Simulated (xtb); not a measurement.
# GFN2-xTB run of C2H2FIO (SMILES O/C=C(/F)I)

Aim: the solvation energy at fixed shape (ALPB, dioxane) of C2H2FIO at GFN2-xTB, from 2 runs. 

The calculation is run with xtb 6.7.1.

### 1 Starting point

The species is C2H2FIO (7 atoms), meant as a singlet with charge 0. As SMILES, `O/C=C(/F)I`. The shape is that of a GFN2-xTB optimisation. This is one conformer, not always the lowest.

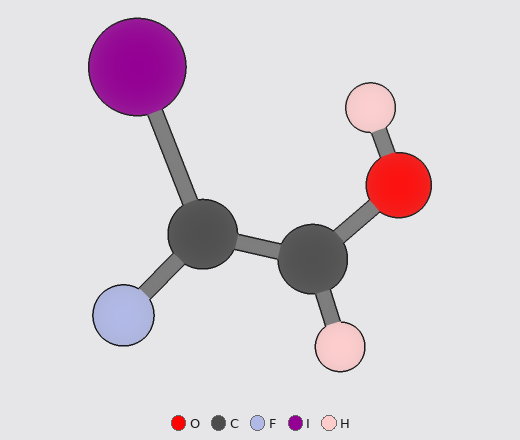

Viewed from a chosen angle; oxygen red, carbon dark grey, fluorine light blue, iodine purple, hydrogen pink.

### 2 A single-point energy at GFN2-xTB

xcontrol

```
$chrg 0
$spin 0
$end
```

struc.xyz

```xyz
7
C2H2FIO
O      1.025040     1.157450     0.257910
C      0.705840    -0.115990     0.002220
C     -0.516950    -0.611030    -0.135370
F     -0.722750    -1.907420    -0.392440
I     -2.284250     0.537080     0.025270
H      0.226430     1.703590     0.335730
H      1.566640    -0.763680    -0.093320
```

Command:

```console
$ xtb struc.xyz --input xcontrol > run.log 2> xtb.err
```

The program printed, shortened:

```text
* xtb version 6.7.1
[...]
          :  # basis functions                  28          :
[...]
          :  # electrons                        30          :
[...]
          :  Hamiltonian                  GFN2-xTB          :
[...]
          :  net charge                          0          :
          :  unpaired electrons                  0          :
[...]
   *** convergence criteria satisfied after 13 iterations ***
[...]
         ::                     SUMMARY                     ::
         :::::::::::::::::::::::::::::::::::::::::::::::::::::
         :: total energy             -17.873761248584 Eh    ::
         :: gradient norm              0.000898838006 Eh/a0 ::
         :: HOMO-LUMO gap              4.301167791335 eV    ::
         ::.................................................::
         :: SCC energy               -17.989592947623 Eh    ::
         :: -> isotropic ES            0.027529561323 Eh    ::
         :: -> anisotropic ES          0.001384331954 Eh    ::
         :: -> anisotropic XC         -0.003847739139 Eh    ::
         :: -> dispersion             -0.004308129882 Eh    ::
         :: repulsion energy           0.115831699040 Eh    ::
         :: add. restraining           0.000000000000 Eh    ::
         :: total charge              -0.000000000000 e     ::
         :::::::::::::::::::::::::::::::::::::::::::::::::::::
[...]
        15        2.0000           -0.4093068             -11.1378 (HOMO)
        16                         -0.2512418              -6.8366 (LUMO)
[...]
     #   Z          covCN         q      C6AA      α(0)
     1   8 O        1.660    -0.347    19.856     6.015
     2   6 C        2.883     0.080    26.209     8.393
     3   6 C        2.724     0.143    24.867     8.164
     4   9 F        0.866    -0.197    11.194     3.953
     5  53 I        1.160    -0.093   378.791    33.597
     6   1 H        0.806     0.318     0.668     1.284
     7   1 H        0.925     0.095     1.831     2.116
[...]
     #   Z sym  total        # sym  WBO       # sym  WBO       # sym  WBO
 ---------------------------------------------------------------------------
     1   8 O    2.177 --     2 C    1.130     6 H    0.865     3 C    0.137
     2   6 C    3.946 --     3 C    1.748     1 O    1.130     7 H    0.936
     3   6 C    3.835 --     2 C    1.748     4 F    0.984     5 I    0.960
                             1 O    0.137
     4   9 F    1.134 --     3 C    0.984
     5  53 I    1.134 --     3 C    0.960
     6   1 H    0.899 --     1 O    0.865
     7   1 H    0.991 --     2 C    0.936
 ---------------------------------------------------------------------------
[...]
molecular dipole:
                 x           y           z       tot (Debye)
 q only:        0.381       0.560       0.121
   full:        0.549       0.187       0.055       1.480
molecular quadrupole (traceless):
[...]
          | TOTAL ENERGY              -17.873761248584 Eh   |
          | GRADIENT NORM               0.000898838006 Eh/α |
          | HOMO-LUMO GAP               4.301167791335 eV   |
           -------------------------------------------------
[...]
```

Standard error:

```text
normal termination of xtb
```

Run time: 0.038 s. Hardware: 1 thread of Intel Xeon Platinum 8488C (Sapphire Rapids), shared host.

### 3 A single-point energy at GFN2-xTB (ALPB dioxane)

.CHRG

```
0
```

.UHF

```
0
```

geom.xyz

```xyz
7

O      1.025040     1.157450     0.257910
C      0.705840    -0.115990     0.002220
C     -0.516950    -0.611030    -0.135370
F     -0.722750    -1.907420    -0.392440
I     -2.284250     0.537080     0.025270
H      0.226430     1.703590     0.335730
H      1.566640    -0.763680    -0.093320
```

Command:

```console
$ xtb geom.xyz --alpb dioxane --sp > xtb.out 2> xtb.err
```

The program printed, shortened:

```text
* xtb version 6.7.1
[...]
      * Solvation model:               ALPB
        Solvent                        dioxane
[...]
        Solvent mass                       8.8110E+01 g/mol
[...]
          :  # basis functions                  28          :
[...]
          :  # electrons                        30          :
[...]
          :  Hamiltonian                  GFN2-xTB          :
[...]
          :  net charge                          0          :
          :  unpaired electrons                  0          :
[...]
   *** convergence criteria satisfied after 13 iterations ***
[...]
         ::                     SUMMARY                     ::
         :::::::::::::::::::::::::::::::::::::::::::::::::::::
         :: total energy             -17.886432799383 Eh    ::
         :: total w/o Gsasa/hb       -17.878796320208 Eh    ::
         :: gradient norm              0.010083691437 Eh/a0 ::
         :: HOMO-LUMO gap              4.289973219277 eV    ::
         ::.................................................::
         :: SCC energy               -18.002264498423 Eh    ::
         :: -> isotropic ES            0.033407713593 Eh    ::
         :: -> anisotropic ES          0.000624428745 Eh    ::
         :: -> anisotropic XC         -0.003561000947 Eh    ::
         :: -> dispersion             -0.004288966086 Eh    ::
         :: -> Gsolv                  -0.013722884817 Eh    ::
         ::    -> Gelec               -0.006086405643 Eh    ::
         ::    -> Gsasa               -0.008182610929 Eh    ::
         ::    -> Ghb                 -0.002224976223 Eh    ::
         ::    -> Gshift               0.002771107977 Eh    ::
[...]
        15        2.0000           -0.4058271             -11.0431 (HOMO)
        16                         -0.2481734              -6.7531 (LUMO)
[...]
molecular dipole:
                 x           y           z       tot (Debye)
 q only:        0.470       0.690       0.149
   full:        0.610       0.263       0.072       1.698
molecular quadrupole (traceless):
[...]
          | TOTAL ENERGY              -17.886432799383 Eh   |
          | GRADIENT NORM               0.010083691437 Eh/α |
          | HOMO-LUMO GAP               4.289973219277 eV   |
           -------------------------------------------------
[...]
```

Standard error:

```text
normal termination of xtb
```

Run time: 0.038 s. Hardware: 1 thread of Intel Xeon Platinum 8488C (Sapphire Rapids), shared host.

### 4 What came out

Level: GFN2-xTB.

| quantity | value |
| --- | --- |
| gas phase: total energy | -17.87376 Eh |
| gas phase: dipole moment | 1.48 D |
| gas phase: HOMO energy | -11.14 eV |
| gas phase: LUMO energy | -6.84 eV |
| gas phase: HOMO–LUMO gap | 4.30 eV |
| gas phase: dispersion energy | -11.31 kJ/mol |
| gas phase: mean polarisability (D4 model) | 63.5 bohr³ |
| ALPB, dioxane: total energy | -17.88643 Eh |
| ALPB, dioxane: dipole moment | 1.70 D |
| ALPB, dioxane: HOMO energy | -11.04 eV |
| ALPB, dioxane: LUMO energy | -6.75 eV |
| ALPB, dioxane: HOMO–LUMO gap | 4.29 eV |
| ALPB, dioxane: dispersion energy | -11.26 kJ/mol |
| ALPB, dioxane: solvent term in the energy | -36.0 kJ/mol |
| ALPB, dioxane: mean polarisability (D4 model) | 63.5 bohr³ |
| energy change from gas to solvent at fixed shape | -0.345 eV |

What this shows: The solvent model (ALPB, dioxane) lowers the energy by 0.34 eV (−8.0 kcal/mol) at the same shape. Mulliken charges (gas phase) run from -0.35 on O1 to +0.32 on H6. Mulliken charges (ALPB, dioxane) run from -0.38 on O1 to +0.36 on H6.
